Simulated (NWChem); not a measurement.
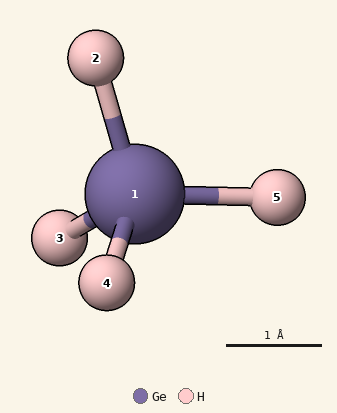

The input geometry (ball-and-stick view, seen at a tilt; atoms are numbered from 1 in the order of the input). Sticks mark near contacts.

# Single-point calculation of GeH$_{4}$ (charge +1) (part 1 of 2)

GeH$_{4}$, charge +1, multiplicity 2, computed with CR-CCSD(T)/def2-TZVP, UHF (NWChem 7.3.0).

The run did not end well. The geometry is that of the parent species in another charge or spin state. The geometry comes from this level: PBE0-D4/def2-TZVP.

Input file
```
start job
memory stack 880 mb heap 220 mb global 1100 mb
charge 1
geometry noautosym nocenter noautoz
  load format xyz job.xyz
end
basis spherical bse
  Ge library def2-TZVP
  H library def2-TZVP
end
scf
  doublet
  uhf
  thresh 1e-08
  maxiter 80
  noprint "final vectors analysis"
end
tce
  scf
  cr-ccsd(t)
  freeze core 9
  maxiter 60
end
task tce energy
```

File job.xyz
```
5

Ge     0.000100     0.000100     0.000000
H      1.148100    -0.756300     0.680600
H     -1.238800    -0.030000     0.904200
H     -0.329200    -0.669100    -1.340600
H      0.419800     1.455400    -0.244100
```

Launched with:
```bash
nwchem job.nw > job.out
```

What the program printed
```
Northwest Computational Chemistry Package (NWChem) 7.3.0
             --------------------------------------------------------

           Job information
           ---------------

    nwchem branch   = 7.3.0
    use scalapack   = T
    input           = job.nw
    prefix          = job.
    data base       = ./job.db
    status          = startup
    nproc           =        1

           Memory information
           ------------------

    heap     =     28835838 doubles =      220.0 Mbytes
    stack    =    115343355 doubles =      880.0 Mbytes
    global   =    144179200 doubles =     1100.0 Mbytes (distinct from heap & stack)
    total    =    288358393 doubles =     2200.0 Mbytes
    verify   = yes
    hardfail = no

           Directory information
           ---------------------

  0 permanent = .
  0 scratch   = .

                                NWChem Input Module
                                -------------------

 Scaling coordinates for geometry "geometry" by  1.889725989
 (inverse scale =  0.529177249)

                             Geometry "geometry" -> ""
                             -------------------------

 Output coordinates in angstroms (scale by  1.889725989 to convert to a.u.)

  No.       Tag          Charge          X              Y              Z
 ---- ---------------- ---------- -------------- -------------- --------------
    1 Ge                  32.0000     0.00010000     0.00010000     0.00000000
    2 H                    1.0000     1.14810000    -0.75630000     0.68060000
    3 H                    1.0000    -1.23880000    -0.03000000     0.90420000
    4 H                    1.0000    -0.32920000    -0.66910000    -1.34060000
    5 H                    1.0000     0.41980000     1.45540000    -0.24410000

      Atomic Mass
      -----------

      Ge                73.921900
      H                  1.007825

 Effective nuclear repulsion energy (a.u.)      45.4204274897

            Nuclear Dipole moment (a.u.)
            ----------------------------
        X                 Y               Z
 ---------------- ---------------- ----------------
     0.0058581506     0.0060471232     0.0001889726

            XYZ format geometry
            -------------------
     5
 geometry
 Ge                    0.00010000     0.00010000     0.00000000
 H                     1.14810000    -0.75630000     0.68060000
 H                    -1.23880000    -0.03000000     0.90420000
 H                    -0.32920000    -0.66910000    -1.34060000
 H                     0.41980000     1.45540000    -0.24410000

 ==============================================================================
                                internuclear distances
 ------------------------------------------------------------------------------
       center one      |      center two      | atomic units |  angstroms
 ------------------------------------------------------------------------------
    2 H                |   1 Ge               |     2.89890  |     1.53403
    3 H                |   1 Ge               |     2.89896  |     1.53407
    4 H                |   1 Ge               |     2.89904  |     1.53410
    5 H                |   1 Ge               |     2.89913  |     1.53415
 ------------------------------------------------------------------------------
                         number of included internuclear distances:          4
 ==============================================================================

 ==============================================================================
                                 internuclear angles
 ------------------------------------------------------------------------------
        center 1       |       center 2       |       center 3       |  degrees
 ------------------------------------------------------------------------------
    2 H                |   1 Ge               |   3 H                |   109.46
    2 H                |   1 Ge               |   4 H                |   109.47
    2 H                |   1 Ge               |   5 H                |   109.49
    3 H                |   1 Ge               |   4 H                |   109.46
    3 H                |   1 Ge               |   5 H                |   109.47
    4 H                |   1 Ge               |   5 H                |   109.48
 ------------------------------------------------------------------------------
                            number of included internuclear angles:          6
 ==============================================================================

                      Basis "ao basis" -> "" (spherical)
                      -----
  [basis functions not shown]

 Summary of "ao basis" -> "" (spherical)
 ------------------------------------------------------------------------------
       Tag                 Description            Shells   Functions and Types
 ---------------- ------------------------------  ------  ---------------------
 Ge                        def2-TZVP                16       48   6s5p4d1f
 H                         def2-TZVP                 4        6   3s1p

                                 NWChem SCF Module
                                 -----------------

  ao basis        = "ao basis"
  functions       =    72
  atoms           =     5
  alpha electrons =    18
  beta  electrons =    17
  charge          =   1.00
  wavefunction    = UHF
  input vectors   = atomic
  output vectors  = ./job.movecs
  use symmetry    = F
  symmetry adapt  = F

 Summary of "ao basis" -> "ao basis" (spherical)
 ------------------------------------------------------------------------------
       Tag                 Description            Shells   Functions and Types
 ---------------- ------------------------------  ------  ---------------------
 Ge                        def2-TZVP                16       48   6s5p4d1f
 H                         def2-TZVP                 4        6   3s1p

 Forming initial guess at       0.0s

      Superposition of Atomic Density Guess
      -------------------------------------

 Sum of atomic energies:       -2077.30529915

 Renormalizing density from      36.00 to     35

      Non-variational initial energy
      ------------------------------

 Total energy =   -2041.934459
 1-e energy   =   -2904.048879
 2-e energy   =     816.693993
 HOMO         =      -0.797830
 LUMO         =      -0.233122

 Starting SCF solution at       0.4s

 ----------------------------------------------
         Quadratically convergent UHF

 Convergence threshold     :          1.000E-08
 Maximum no. of iterations :           80
 Integral*density screening:          1.000E-10
 ----------------------------------------------

              iter       energy          gnorm     gmax       time
             ----- ------------------- --------- --------- --------
                 1    -2076.6803235150  4.05D+00  7.15D-01      0.8
                 2    -2077.1886104271  7.67D-01  1.86D-01      1.2
                 3    -2077.2360421002  5.41D-01  1.09D-01      1.7
                 4    -2077.2468554204  1.16D-01  2.47D-02      2.5
                 5    -2077.2494897763  9.95D-03  5.20D-03      4.2
  ga_iter_lsolve: convergence stagnant ... aborting solve

 Disabled NR: increased maxiter to  90

                 6    -2077.2498804076  2.71D-02  5.48D-03      6.3
                 7    -2077.2501208349  3.25D-02  5.73D-03      7.2
                 8    -2077.2502078394  1.35D-02  2.57D-03      7.6
                 9    -2077.2502426661  8.76D-03  1.48D-03      8.5
                10    -2077.2502565807  4.76D-03  7.74D-04      9.4
                11    -2077.2502636394  6.42D-03  9.07D-04     10.2
                12    -2077.2502707036  4.88D-03  9.68D-04     11.1
                13    -2077.2502743765  2.32D-03  4.60D-04     12.0
                14    -2077.2502750859  1.38D-03  2.59D-04     12.8
                15    -2077.2502752777  8.35D-04  1.31D-04     13.7
                16    -2077.2502753684  5.09D-04  8.10D-05     14.6
                17    -2077.2502754374  3.37D-04  6.24D-05     15.4
                18    -2077.2502754898  3.96D-04  7.16D-05     16.3
                19    -2077.2502755136  3.20D-04  5.83D-05     17.2
                20    -2077.2502755202  9.47D-05  1.62D-05     17.6
                21    -2077.2502755223  5.31D-05  8.55D-06     18.5
                22    -2077.2502755229  4.29D-05  6.36D-06     19.4
                23    -2077.2502755233  6.28D-05  1.20D-05     20.2
                24    -2077.2502755239  2.71D-05  4.01D-06     21.1
                25    -2077.2502755241  1.43D-05  2.22D-06     22.0
                26    -2077.2502755241  7.99D-06  1.26D-06     22.9
                27    -2077.2502755241  6.79D-06  1.18D-06     23.7
                28    -2077.2502755241  5.96D-06  1.24D-06     24.6
                29    -2077.2502755241  2.13D-06  3.75D-07     25.5
                30    -2077.2502755241  1.33D-06  2.35D-07     26.3
                31    -2077.2502755241  8.02D-07  1.45D-07     27.2
                32    -2077.2502755241  7.44D-07  1.02D-07     28.5
                33    -2077.2502755241  9.59D-07  2.02D-07     29.4
                34    -2077.2502755241  4.85D-07  7.98D-08     30.2
                35    -2077.2502755241  1.51D-07  2.56D-08     31.1
                36    -2077.2502755241  1.06D-07  2.03D-08     32.0
                37    -2077.2502755241  4.58D-08  7.08D-09     32.4
                38    -2077.2502755241  3.53D-08  7.56D-09     33.3
                39    -2077.2502755242  3.13D-08  7.68D-09     34.6
                40    -2077.2502755241  1.08D-08  2.25D-09     35.4
                41    -2077.2502755241  7.02D-09  1.64D-09     36.3

       Final UHF  results
       ------------------

         Total SCF energy =  -2077.250275524138
      One electron energy =  -2977.462338517507
      Two electron energy =    854.791635503643
 Nuclear repulsion energy =     45.420427489725

                       Sz =      0.5000
                 Sz(Sz+1) =      0.7500
                      S^2 =      0.7615

        Time for solution =     35.9s

          Final alpha eigenvalues
          -----------------------

              1
    1 -405.5283
    2  -52.4375
    3  -46.5276
    4  -46.5237
    5  -46.5237
    6   -7.4819
    7   -5.4658
    8   -5.4527
    9   -5.4527
   10   -1.9421
   11   -1.9320
   12   -1.9320
   13   -1.9219
   14   -1.9219
   15   -1.0864
   16   -0.8679
   17   -0.7344
   18   -0.7344
   19   -0.1060
   20   -0.0764
   21   -0.0764
   22   -0.0623
   23    0.0501
   24    0.0501
   25    0.0508
   26    0.1053
   27    0.1053
   28    0.1602

          Final beta eigenvalues
          ----------------------
```

Timing: the NWChem run behind this (5 atoms in its input) lasted 55 s of wall time on one thread of AMD EPYC 9R45 (Zen 5). The host was shared with other jobs.
